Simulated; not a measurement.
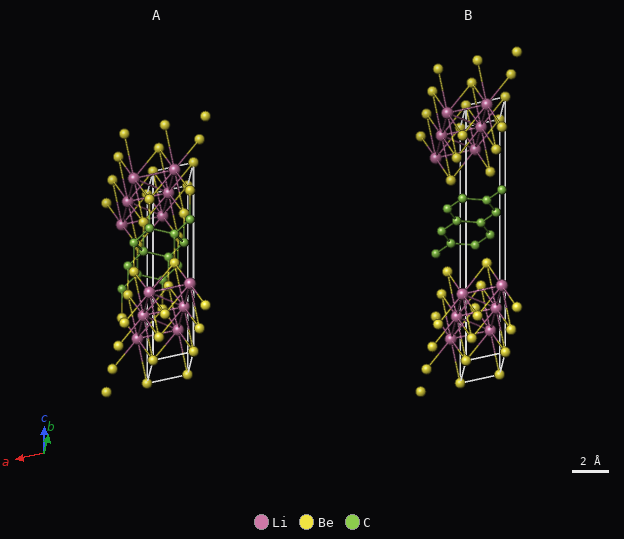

Two geometries of solid Li2Be3C2 (a generated structure, set up in P-3m1), drawn at one scale. One is the start of a relaxation, the other its converged end. Style: ball-and-stick. Shown: the cell of the calculation, repeated 2 × 3 × 1 with one cell outlined, from a free direction.

Method: DFT PBE, scalar-relativistic, plane waves, PAW. Settings: plane-wave cutoff 420 eV; k-point mesh 18 × 18 × 4; occupations gaussian; smearing width 0.1 eV; no spin polarisation; cell and atoms relaxed; force threshold 0.01 eV/Å; at most 80 steps.

Which one is relaxed?

Structure B is the relaxed one. The largest moves relative to the cell, 1.42 Å, are those of Be atoms. Largest moves by element: Be 1.42 Å, Li 0.78 Å, C 0.18 Å. The drawn cell changes as follows: a = b 2.491 → 2.420 Å (−2.8 %), c 12.721 → 17.185 Å (+35.1 %); the volume changes by +27.6 %. Some distances before and after: Be–C 1.952 → 4.238 Å, Li–Li 2.491 → 2.420 Å, C–C 1.462 → 1.397 Å, Be–Li 2.552 → 2.611 Å. Near contacts open: Be–C (1.95 → 4.24 Å). Among the angles between lasting bonds that change: C–C–C 116.8° → 120.0°, Li–Be–Li 58.4° → 55.2°. The space group stays P-3m1 (No. 164). Over 24 accepted moves (28 points after the start) the energy falls by 69.5 meV per atom. Largest force component: 0.2 eV/Å at the start, under 0.0001 eV/Å at the end. Pressure: −0.09 GPa at the start and 0.01 GPa at the end. The line search rejected the trial step at point 14 of the run, counted from 0. At 3 points the geometry stayed and the basis and grid were re-selected for the new cell (energy shift of 10.3 meV per atom at most each time).

Cost: the PBE cell relaxation behind this (7 atoms in its input) needed 5 min of wall time on one thread of Arm Neoverse V2, with a peak memory of 0.48 GiB. The command was `dft run input.yaml --threads 1 --pin off --max-ram 2048MiB --backend cpu --events-out ev --progress --plain --runs-dir out`. The host was shared with other jobs. The program was a development build.
